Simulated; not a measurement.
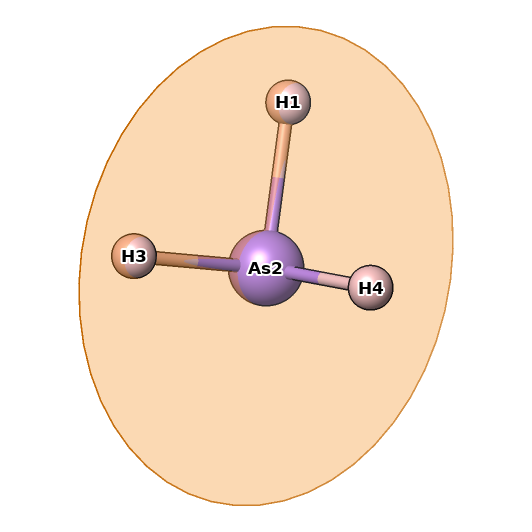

A disc through the centre of mass is drawn in. Depth is shown by fading: the farther an atom, the more it takes the colour of the background. The geometry was computed by an optimisation with PBE0-D4/def2-TZVP.

Q: Is the plane of the disc a mirror plane of the structure?

A: No. The point group is C3v, with 1 C3 axis and 3 mirror planes, and this plane isn't one of its mirror planes.

The PBE0-D4/def2-TZVP relaxation behind this (4 atoms in its input) took 1.1 s of wall time on 8 threads of Arm Neoverse V1. The host was shared with other jobs. The program was a development build.
